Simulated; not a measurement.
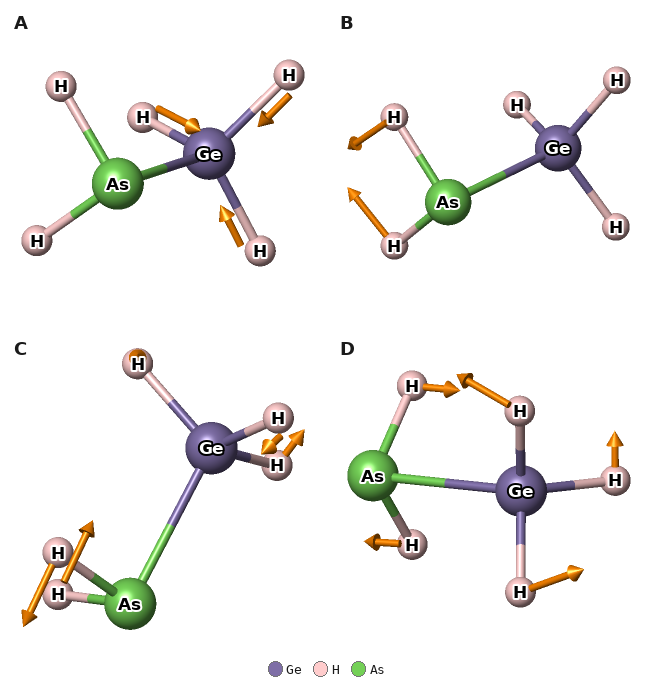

4 normal modes of one molecule or complex, as arrows. Harmonic vibrations computed with RKS PBE0-D4/def2-TZVP at a stationary point of the same level.

Match the panels to the wavenumbers 423 cm⁻¹, 694 cm⁻¹, 986 cm⁻¹, 2146 cm⁻¹.

A: 2146 cm⁻¹, in-phase stretching of 3 Ge–H bonds
B: 986 cm⁻¹, H–As–H bending
C: 694 cm⁻¹, Ge–As–H bending
D: 423 cm⁻¹, As–Ge–H bending

Time and hardware: the PBE0-D4/def2-TZVP vibrational analysis behind this (7 atoms in its input) took 26 s (wall time) on 8 threads of Arm Neoverse V2. The host was shared, and the program was a development build.
